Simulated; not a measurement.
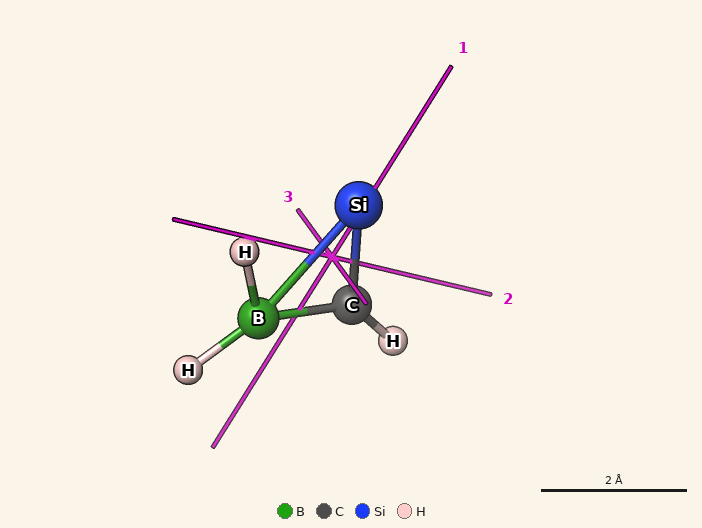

The three principal axes of inertia are drawn and numbered. Depth is shown by fading: the farther an atom, the more it takes the colour of the background. The computed structure is the end point of a PBE-D4/def2-SVP optimisation. No frequency run is at hand to confirm it as a minimum. Masses are those of the most abundant isotopes; constants are for the rigid equilibrium geometry.

Question: Which line is the a axis (least moment of inertia), which b and which c?

Answer: a is line 1, b is line 2, c is line 3; the moments are 18.1, 49.7, 67.7 u Å².

Question: Classify the rotor and give the rotational constants (cm⁻¹).

Answer: An asymmetric top (Cs): A = 0.933, B = 0.339, C = 0.249 cm⁻¹. Ray's parameter κ is −0.74, nearer the prolate limit.

The calculation behind this (6 atoms in its input) took 7.5 s (wall time) on 2 threads of Arm Neoverse V1. The host was shared, and the program was a development build.
